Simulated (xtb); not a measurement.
# GFN2-xTB run of C2H6GeSi (SMILES [SiH3]C#[C][GeH3])

Aim: the energy change on altering one bond length of C2H6GeSi at GFN2-xTB, from 2 runs. 

The results are computed with xtb 6.7.1.

9 further runs of the same task are left out: 9 set aside as unsound or not needed.

## Step 1: Starting point

C2H6GeSi has 10 atoms, charge 0, and is taken as a singlet. As SMILES, `[SiH3]C#[C][GeH3]`. The shape is that of a PBE0-D4/def2-TZVP optimisation.

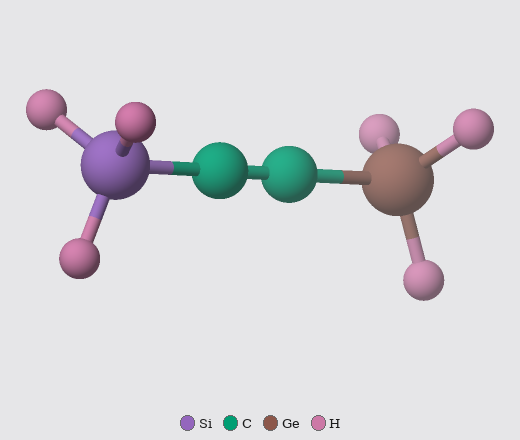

Viewed from a chosen angle; silicon purple, carbon teal, germanium brown, hydrogen pink.

## Step 2: Energy and gradient at GFN2-xTB

File start.xyz:

```xyz
10

Si    -1.19550     1.66450    -1.34680
C     -0.30750     0.42540    -0.34690
C      0.28570    -0.39870     0.31740
Ge     1.22090    -1.68710     1.35730
H     -2.00520     0.97420    -2.38070
H     -2.08640     2.46060    -0.46730
H     -0.21300     2.56230    -2.00250
H      0.75590    -3.08580     0.93690
H      0.90540    -1.44250     2.83720
H      2.72290    -1.52410     1.09820
```

Launch:

```
$ xtb start.xyz --gfn2 --grad -P 1 > out.txt 2> xtb.err
```

Log:

```text
* xtb version 6.7.1
[...]
          :  # basis functions                  34          :
[...]
          :  # electrons                        22          :
[...]
          :  Hamiltonian                  GFN2-xTB          :
[...]
          :  net charge                          0          :
          :  unpaired electrons                  0          :
[...]
   *** convergence criteria satisfied after 13 iterations ***
[...]
         ::                     SUMMARY                     ::
         :::::::::::::::::::::::::::::::::::::::::::::::::::::
         :: total energy             -10.908878912714 Eh    ::
         :: gradient norm              0.034106301660 Eh/a0 ::
         :: HOMO-LUMO gap              4.874156965034 eV    ::
         ::.................................................::
         :: SCC energy               -11.080927975664 Eh    ::
         :: -> isotropic ES            0.009830914223 Eh    ::
         :: -> anisotropic ES          0.001862932222 Eh    ::
         :: -> anisotropic XC          0.010040139577 Eh    ::
         :: -> dispersion             -0.005752235363 Eh    ::
         :: repulsion energy           0.172049062950 Eh    ::
         :: add. restraining           0.000000000000 Eh    ::
         :: total charge              -0.000000000000 e     ::
         :::::::::::::::::::::::::::::::::::::::::::::::::::::
[...]
        11        2.0000           -0.4120321             -11.2120 (HOMO)
        12                         -0.2329102              -6.3378 (LUMO)
[...]
     #   Z          covCN         q      C6AA      α(0)
     1  14          3.621     0.457    98.877    19.082
     2   6          1.866    -0.123    34.576     9.498
     3   6          1.878    -0.064    32.858     9.258
     4  32          3.686     0.113   169.644    23.389
     5   1          0.912    -0.107     5.808     3.770
     6   1          0.912    -0.107     5.807     3.769
     7   1          0.912    -0.107     5.809     3.770
     8   1          0.929    -0.021     3.453     2.905
     9   1          0.929    -0.021     3.454     2.906
    10   1          0.929    -0.021     3.456     2.907
[...]
     #   Z sym  total        # sym  WBO       # sym  WBO       # sym  WBO
 ---------------------------------------------------------------------------
     1  14      3.683 --     2      0.933     6      0.891     5      0.891
                             7      0.891
     2   6      3.942 --     3      2.814     1      0.933
     3   6      3.957 --     2      2.814     4      0.938
     4  32      3.583 --     3      0.938     9      0.849    10      0.849
                             8      0.849
     5   1      0.987 --     1      0.891
     6   1      0.987 --     1      0.891
     7   1      0.987 --     1      0.891
     8   1      0.997 --     4      0.849
     9   1      0.997 --     4      0.849
    10   1      0.997 --     4      0.849
 ---------------------------------------------------------------------------
[...]
molecular dipole:
                 x           y           z       tot (Debye)
 q only:       -0.043       0.060      -0.049
   full:       -0.021       0.030      -0.024       0.111
molecular quadrupole (traceless):
[...]
          | TOTAL ENERGY              -10.908878912714 Eh   |
          | GRADIENT NORM               0.034106301660 Eh/α |
          | HOMO-LUMO GAP               4.874156965034 eV   |
           -------------------------------------------------
[...]
```

Standard error:

```text
normal termination of xtb
```

It took 0.034 s on 1 thread of Arm Neoverse N1, shared host.

## Step 3: The distorted shape

File .CHRG:

```
0
```

File .UHF:

```
0
```

File in.coord:

```
$coord angs
    -0.9282590     1.4256960    -1.6106210  Si
    -0.0402590     0.1865960    -0.6107210  C
     0.5529410    -0.6375040     0.0535790  C
     1.4881410    -1.9259040     1.0934790  Ge
    -1.7379590     0.7353960    -2.6445210  H
    -2.0864000     2.4606000    -0.4673000  H
     0.0542410     2.3234960    -2.2663210  H
     1.0231410    -3.3246040     0.6730790  H
     1.1726410    -1.6813040     2.5733790  H
     2.9901410    -1.7629040     0.8343790  H
$end
```

Launch:

```
$ xtb in.coord --grad --gfn2 -P 1 > out.txt 2> xtb.err
```

Log, shortened:

```text
* xtb version 6.7.1
[...]
          :  # basis functions                  34          :
[...]
          :  # electrons                        22          :
[...]
          :  Hamiltonian                  GFN2-xTB          :
[...]
          :  net charge                          0          :
          :  unpaired electrons                  0          :
[...]
   *** convergence criteria satisfied after 13 iterations ***
[...]
         ::                     SUMMARY                     ::
         :::::::::::::::::::::::::::::::::::::::::::::::::::::
         :: total energy             -10.879073079609 Eh    ::
         :: gradient norm              0.071763668367 Eh/a0 ::
         :: HOMO-LUMO gap              3.894292462335 eV    ::
         ::.................................................::
         :: SCC energy               -11.043446900306 Eh    ::
         :: -> isotropic ES            0.012257386420 Eh    ::
         :: -> anisotropic ES          0.000311112906 Eh    ::
         :: -> anisotropic XC          0.011706781542 Eh    ::
         :: -> dispersion             -0.006897367449 Eh    ::
         :: repulsion energy           0.164373820697 Eh    ::
         :: add. restraining           0.000000000000 Eh    ::
         :: total charge               0.000000000000 e     ::
         :::::::::::::::::::::::::::::::::::::::::::::::::::::
[...]
        11        2.0000           -0.3950444             -10.7497 (HOMO)
        12                         -0.2519318              -6.8554 (LUMO)
[...]
molecular dipole:
                 x           y           z       tot (Debye)
 q only:        0.295      -0.272      -0.253
   full:        0.316      -0.287      -0.287       1.308
molecular quadrupole (traceless):
[...]
          | TOTAL ENERGY              -10.879073079609 Eh   |
          | GRADIENT NORM               0.071763668367 Eh/α |
          | HOMO-LUMO GAP               3.894292462335 eV   |
           -------------------------------------------------
[...]
```

Standard error:

```text
normal termination of xtb
```

Run time: 0.035 s. Hardware: 1 thread of Arm Neoverse N1, shared host.

## Step 4: Summary of results

Level: GFN2-xTB.

| quantity | value |
| --- | --- |
| first shape: total energy | -10.90888 Eh |
| first shape: dipole moment | 0.11 D |
| first shape: HOMO energy | -11.21 eV |
| first shape: LUMO energy | -6.34 eV |
| first shape: HOMO–LUMO gap | 4.87 eV |
| first shape: dispersion energy | -15.10 kJ/mol |
| first shape: largest force on an atom | 1.113 eV/Å |
| first shape: mean polarisability (D4 model) | 81.3 bohr³ |
| distorted shape: total energy | -10.87907 Eh |
| distorted shape: dipole moment | 1.31 D |
| distorted shape: HOMO energy | -10.75 eV |
| distorted shape: LUMO energy | -6.86 eV |
| distorted shape: HOMO–LUMO gap | 3.89 eV |
| distorted shape: dispersion energy | -18.11 kJ/mol |
| distorted shape: largest force on an atom | 2.557 eV/Å |
| distorted shape: mean polarisability (D4 model) | 95.7 bohr³ |
| energy change with the Si1–H6 bond stretched from 1.484 to 1.929 Å | 0.811 eV |

**Reading.** With the Si1–H6 bond stretched from 1.484 to 1.929 Å the energy rises by 0.81 eV (18.7 kcal/mol). The first shape isn't relaxed at this level, so the change isn't measured from a minimum. The largest force (first shape) is 1.11 eV/Å: the shape isn't a stationary point for this species at this level. Mulliken charges (distorted shape) run from -0.20 on H6 to +0.48 on Si1.
